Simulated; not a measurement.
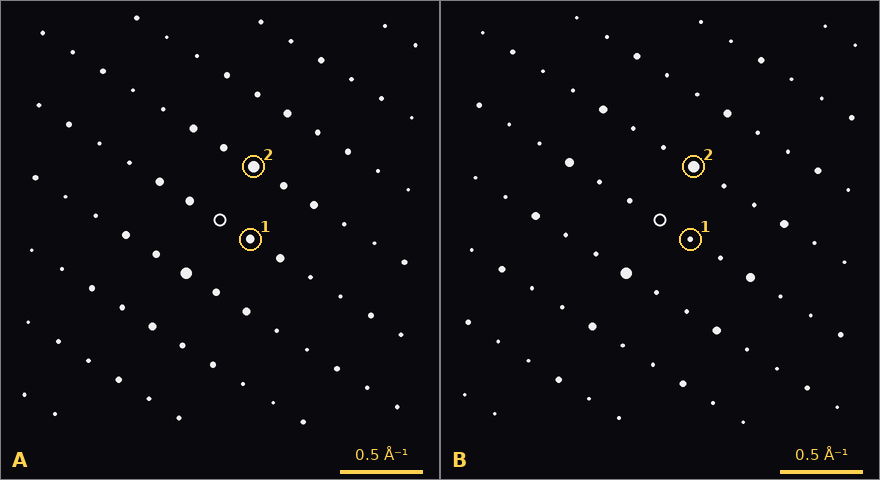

Kinematic electron diffraction patterns (120 kV, B = 0.5 Å², same scale) along [110] of the run's own cell, for the start and the end of one relaxation of KRu2 with DFT, PAW plane waves, r2scan. k mesh 9×9×9. The start is a generated model structure, and the relaxation ends in the nearest stationary point of its symmetry, not necessarily the ground state. Spot 1 is 0 0 -1 and spot 2 is -1 1 0 in both.

Start structure:

```
K Ru
1.0
     0.00000    3.65563    0.00000
     3.65563    0.00000    0.00000
     1.82782    1.82782   -4.56406
K Ru
1 2
Direct
  0.00000 0.00000 0.00000
  0.33300 0.33300 0.33400
  0.66700 0.66700 0.66600
```

**Which pattern belongs to the start structure, and which to the relaxed one?**

B is the start: its cell gives d(1) = 4.564 Å, d(2) = 2.585 Å and an angle of 90.0°. The spot positions hardly differ, so the intensities decide: those computed from the start structure match B, and A is the relaxed structure.

**Name reflections whose intensity changes strongly on relaxation.**

0 0 3 goes from 35 to 1.2 % of the strongest spot; 1 -1 -3 goes from 24 to 0.78 % of the strongest spot; 0 0 2 goes from 2 to 33 % of the strongest spot.

**Summarise the relaxation behind the change.**

The cell was held fixed; with the mean shift removed, the atoms moved by up to 0.39 Å relative to the cell; the space group stayed I4/mmm (No. 139); the free energy fell by 390 meV an atom.

Time and hardware: the run behind this (3 atoms in its input) took 1.8 min (wall time) on 2 threads of Arm Neoverse N1, with a peak memory of 0.61 GiB. The command was `dft run input.yaml --threads 2 --pin off --max-ram 2560MiB --backend cpu --events-out ev --progress --plain --runs-dir out`. The host was shared, and the program was a development build.
